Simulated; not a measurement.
# Gate voltage at the highest density: 1T-CdBr2 monolayer

A layer charged from two gates alike needs a voltage that grows with the carrier density; the slope is e over the total capacitance.

How it was computed: unnamed code, plane waves with PAW datasets (the program's set soft_2), PBE-D3(BJ); isolated slab, charged sheets 4 Å from the outer atoms behind model barriers, atoms held, Fermi-Dirac smearing of 0.02585 eV. The voltage is that of the gates (their mean) against the layer's Fermi level, from the uncharged case, which has a gap of 3.37 eV.

```
  run  added electrons (10¹³ per cm²)  gate voltage (V)
run 1                            0.50              1.80
run 2                            2.00              2.30
run 3                            6.00                 ?
```

**Question.** What value belongs in the row marked “?”, and how far can the other rows tell?

Two rows fix a line: slope = (2.30 − 1.80) / (2.00 − 0.50) = 0.3333, intercept 1.6334. The capacitance is 1.602/0.3333 = 4.81 µF/cm², against 4.43 µF/cm² for plates 4 Å apart in vacuum on both sides; it is the larger, as where the added charge has its centre outside the outer atoms (not examined here). The intercept is mostly the shift of the Fermi level from inside the gap to the band edge. At 6.00 it gives 0.3333 × 6.00 + 1.6334 = 3.63 V, beyond the rows fitted. Rounding of the rows alone allows about ±0.032 V there; two rows can't show whether the line holds.

The run itself gives 3.57 V: a miss of −0.06 V, or 1.7 % of the value. The capacitance rises a little towards the highest density.

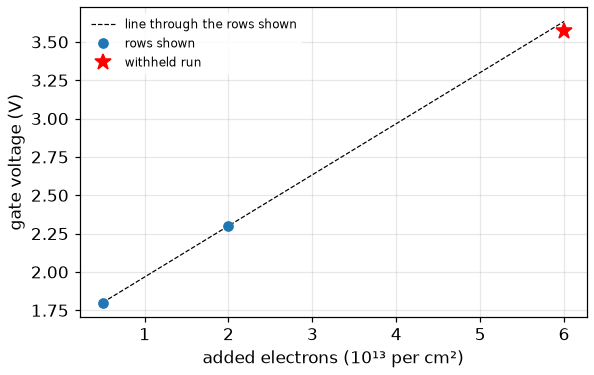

The fit and the withheld run.

**Limits.** The gates are model sheets, not atoms, and low densities sample few k-points.

Wall times in the study that this comes from, which may hold more runs than are used here (PBE-D3(BJ), CdBr2, 3 atoms, cutoff 420 eV), all on 4 threads of Arm Neoverse V1, shared host:

| run | charge | k-mesh | wall time |
| --- | --- | --- | --- |
| cell relaxation | 0 | 12×12×1 | 25 s |
| SCF, bands and DOS | 0 | 42×42×1 | 68 s |
| SCF | -0.00691 | 42×42×1 | 70 s |
| SCF | +0.00691 | 42×42×1 | 67 s |
| SCF | -0.02764 | 42×42×1 | 67 s |
| SCF | +0.02764 | 42×42×1 | 66 s |
| SCF, bands and DOS | -0.08292 | 42×42×1 | 75 s |
| SCF, bands and DOS | +0.08292 | 42×42×1 | 74 s |

[Logs are printed without paths, hosts, clocks, repeated set-up lines and the standing remarks that a program may print on its own settings, such as how far it seeks lower states.]
